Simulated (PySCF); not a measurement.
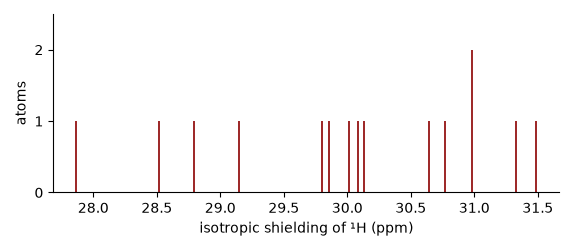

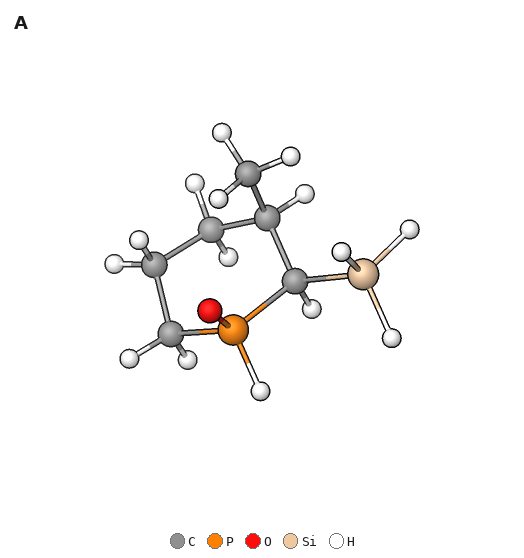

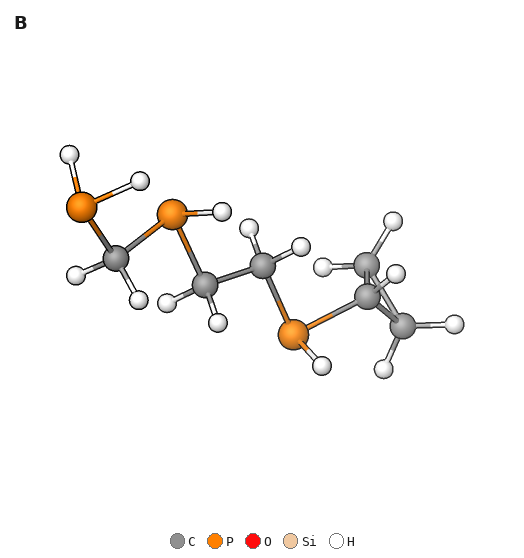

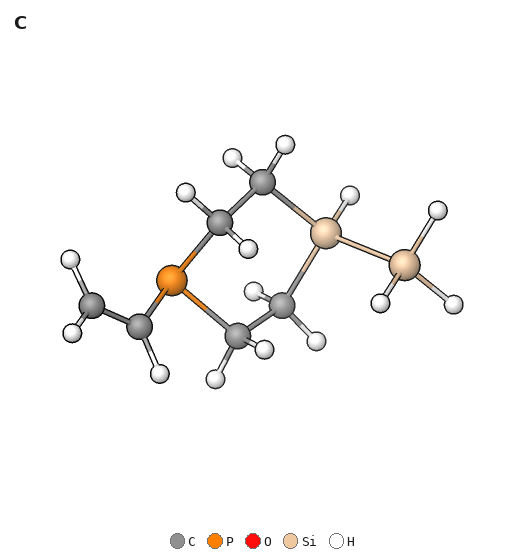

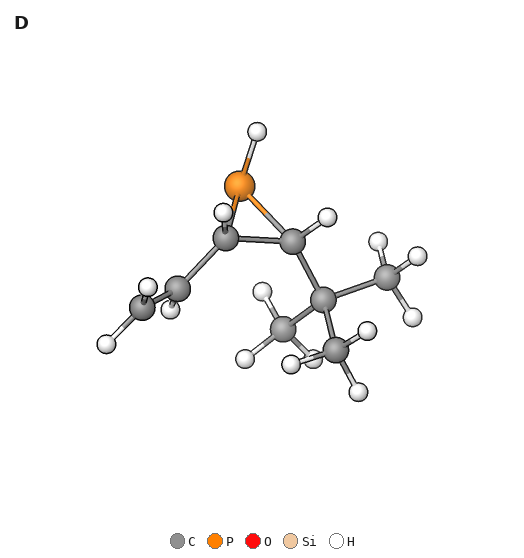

The sticks are computed shieldings of one of the molecules, for one fixed geometry (GFN2-xTB) with near-equal lines merged to their mean. Low shielding means a high chemical shift. Method: GIAO PBE0/pcSseg-1 NMR shielding, non-relativistic, gas phase (PySCF 2.14.0).

> Match the spectrum to a structure.

B, `PCPCCPC1CC1`. Its 15 H atoms give lines at 27.87, 28.52, 28.80, 29.15, 29.80, 29.86, 30.01, 30.08, 30.13, 30.64, 30.77, 30.98 (2 atoms), 31.33, 31.49 ppm.

The geometry is semi-empirical. Around P, Si such bond lengths and angles can be off by a tenth of an ångström or more and by several degrees, and values that hang on the shape move with them.

Timing: 4 timed runs behind this (PBE0/pcSseg-1 NMR shielding; inputs of 24 atoms) needed 2.6 to 3.4 min of wall time each, on one thread (processor not recorded).
